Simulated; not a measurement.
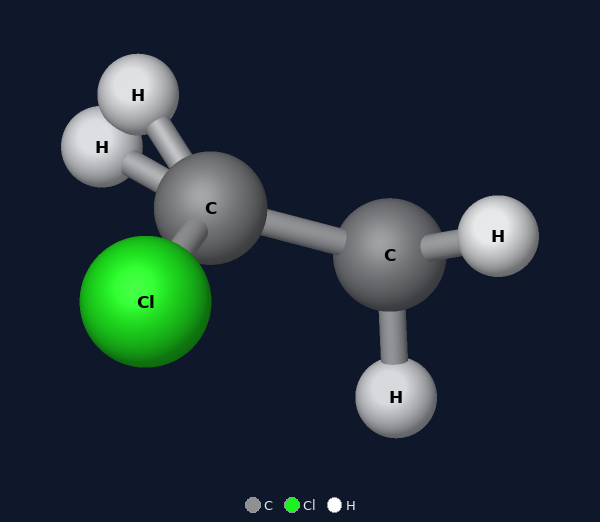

Starting geometry of the run.

Input file:

```yaml
crystal:
  periodic: [false, false, false]
  atoms:
    - {symbol: C, position_ang: [-0.532246, 0.397910, -0.116609]}
    - {symbol: C, position_ang: [0.502380, -0.632356, 0.087727]}
    - {symbol: Cl, position_ang: [1.831001, -0.291542, 1.097177]}
    - {symbol: H, position_ang: [0.306847, -1.637655, -0.185660]}
    - {symbol: H, position_ang: [-0.154235, 1.253694, -0.693523]}
    - {symbol: H, position_ang: [-0.895393, 0.792541, 0.837010]}
    - {symbol: H, position_ang: [0.627085, -1.496122, -0.549362]}
basis:
  gaussian: {orbitals: def2-SVP}
magnetization: {spin_polarized: true, initial_magnetization: 1}
hamiltonian: {xc: pbe, dispersion: d4}
relax: {f_tol: 0.03, max_steps: 250}
```

It was started with:

```sh
dft run in.yaml --threads 2 --pin off --events-out ev --progress --plain --max-ram 4352MiB
```

Result (its end):

```
mean field -14646.46470305 eV, -538.2476501068 hartree, gradient 2.6e-5 eV, S^2 0.753912; 1 other end points of the search recorded, 0 dependent functions left out
the calculation of the forces begins
reference -14646.46473069 eV, -538.2476511226 hartree; 17, 16 occupied and 49, 50 virtual orbitals, 743 factors
Total energy: -14646.56723781 eV, -538.2514181897 hartree
Atom 0 at    -0.376196     0.424302    -0.060113 Å, force    -0.004130     0.015451    -0.011231 eV/Å
Atom 1 at     0.469632    -0.768281    -0.001420 Å, force     0.007253    -0.019099    -0.004434 eV/Å
Atom 2 at     1.967147    -0.434764     1.073652 Å, force     0.000082    -0.000663     0.006664 eV/Å
Atom 3 at    -0.021923    -1.638075     0.472533 Å, force     0.006320    -0.000771     0.005244 eV/Å
Atom 4 at    -0.147276     1.233701    -0.770237 Å, force    -0.000630    -0.000610     0.002195 eV/Å
Atom 5 at    -1.102057     0.631318     0.740987 Å, force    -0.000504    -0.000490     0.002290 eV/Å
Atom 6 at     0.896112    -1.061732    -0.978642 Å, force    -0.008391     0.006182    -0.000729 eV/Å
Dipole moment:    -0.307571    -0.037281    -0.208355 e Å
```

The calculation behind this (7 atoms in its input) needed 17 s on 2 threads of Arm Neoverse V1. The host was shared, and the program was a development build.
